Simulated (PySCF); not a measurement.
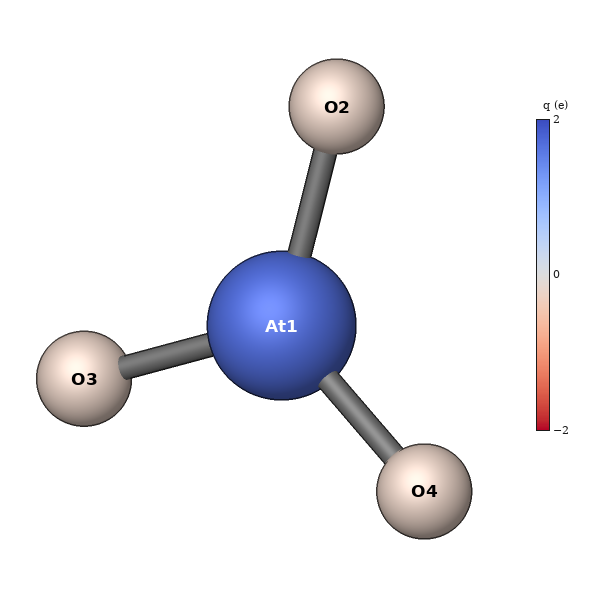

Atoms are coloured by their atomic polar tensor charges. Charge +1, singlet. Computed geometry: PBE0/def2-TZVP with core potentials optimisation. Level of theory: RKS-based PBE0, At def2-TZVP with ECP60, O def2-TZVP; scalar-relativistic core potentials; density fitting (PySCF 2.14.0).

List the atomic polar tensor charges.

```tsv
atom	value (e)
At1	1.69
O2	−0.23
O3	−0.23
O4	−0.23
```

This isn't the lowest structure that the search found: a singlet minimum of Cs symmetry lies 216 kJ/mol lower at the level of the geometry.

Run time: one of the runs behind this, made with PySCF (4 atoms in its input), took 42 s on 2 threads of Arm Neoverse V2. The host was shared with other jobs, which can slow a run.
